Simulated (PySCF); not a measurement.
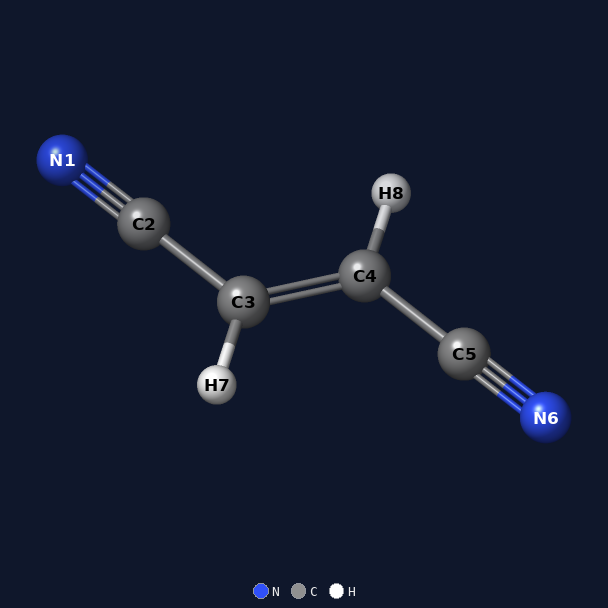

The computed structure is the end point of a GFN2-xTB optimisation. No frequency run is at hand to confirm it as a minimum. Level of theory: B3LYP/pcJ-1 indirect spin-spin coupling, non-relativistic, gas phase (PySCF 2.14.0). Isotopes: 13C, 1H, 15N.

Give the spin–spin coupling constants of these pairs, with the number of bonds between them: N1/C2, C4/H8, N1/C3, C3/H8, C4/N6, C4/H7, N1/H7, N1/C4, N6/H8.

| pair | bonds apart | J (Hz) |
| --- | --- | --- |
| N1, C2 | 1 | −22.6 |
| C4, H8 | 1 | 182.8 |
| N1, C3 | 2 | 4.1 |
| C3, H8 | 2 | −4.9 |
| C4, N6 | 2 | 4.1 |
| C4, H7 | 2 | −4.9 |
| N1, H7 | 3 | −1.8 |
| N1, C4 | 3 | −2.2 |
| N6, H8 | 3 | −1.8 |

Time and hardware: the B3LYP/pcJ-1 indirect spin-spin coupling run behind this (8 atoms in its input) needed 23 s of wall time on one thread (processor not recorded).
